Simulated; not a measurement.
**ClH₃OZn···NH₃: density, localisation and related maps**

The calculation's input:

```
crystal:
  periodic: [false, false, false]
  atoms:
    - { symbol: Zn, position_ang: [-1.309822, -0.648762, -1.816663] }
    - { symbol: H, position_ang: [0.220072, -0.60112, -1.753893] }
    - { symbol: Cl, position_ang: [-3.387037, -0.852558, -2.174277] }
    - { symbol: H, position_ang: [-0.144718, 0.238097, 1.161394] }
    - { symbol: O, position_ang: [-1.102901, 0.079239, 1.259278] }
    - { symbol: H, position_ang: [1.264981, 0.247885, -0.383517] }
    - { symbol: "N", position_ang: [1.939134, 0.683937, 0.254211] }
    - { symbol: H, position_ang: [-1.116917, -0.744516, 1.78415] }
    - { symbol: H, position_ang: [1.53099, 1.545308, 0.626852] }
    - { symbol: H, position_ang: [2.106218, 0.05249, 1.042463] }
basis:
  gaussian: { orbitals: def2-SVP }
hamiltonian:
  xc: pbe
  dispersion: d4
relax:
  f_tol: 0.03
  max_steps: 50
output:
  orbitals: {}
```

Launched as:

```sh
dft run input.yaml --threads 2 --pin off --max-ram 3072MiB --backend cpu --events-out ev --progress --plain --runs-dir out
```

The fields are those of the relaxed geometry.

Theory: RKS PBE-D4/def2-SVP.

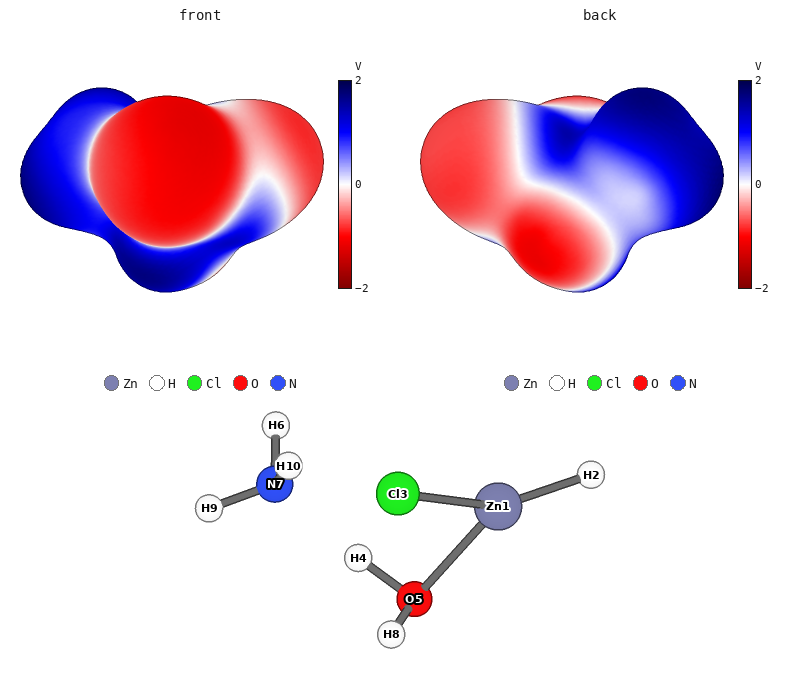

Figure 1. The molecular electrostatic potential painted on the density surface at 0.001 e/bohr³, seen from the front and from behind; the colour scale runs from red (negative) to blue (positive). The bare structure is drawn below in the same view.

Question: Where is the surface potential most negative and most positive?

Answer: The most negative region (about −1.2 V) lies over Cl3, the most positive (about +1.7 V) over H6, H8 and H9.

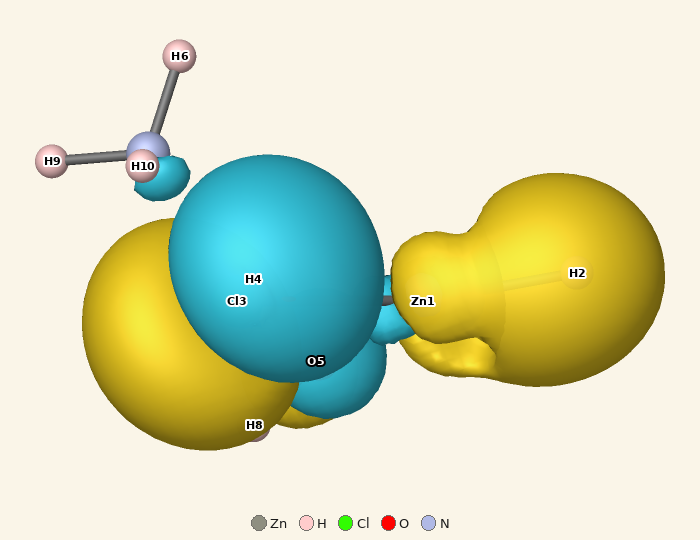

Figure 2. The HOMO at ±0.1 Å⁻³ᐟ² (yellow and cyan are the two phases), seen at an oblique angle.

Question: What is the character of this orbital?

Answer: By Hirshfeld shares it lies mainly on Cl3 (about 60 %), Zn1 (about 15 %), H2 (about 10 %) and O5 (about 5 %). Its energy is −6.12 eV.

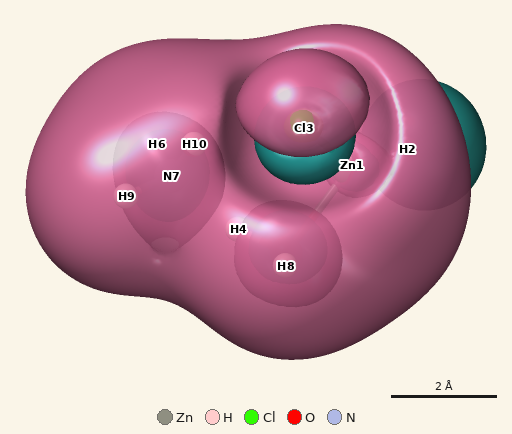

Figure 3. The LUMO at ±0.04 Å⁻³ᐟ² (teal and pink are the two phases), seen across its widest extent.

Question: Where does this orbital lie, and at what energy?

Answer: It lies mainly on Zn1 (about 25 %), H6 (about 10 %), Cl3 (about 10 %), N7 (about 10 %), H9 (about 10 %) and H8 (about 10 %). Its energy is −0.39 eV.

The PBE-D4/def2-SVP relaxation behind this (10 atoms in its input) took 1.8 min (wall time) on 2 threads of Arm Neoverse V1, with a peak memory of 0.15 GiB. The host was shared, and the program was a development build.
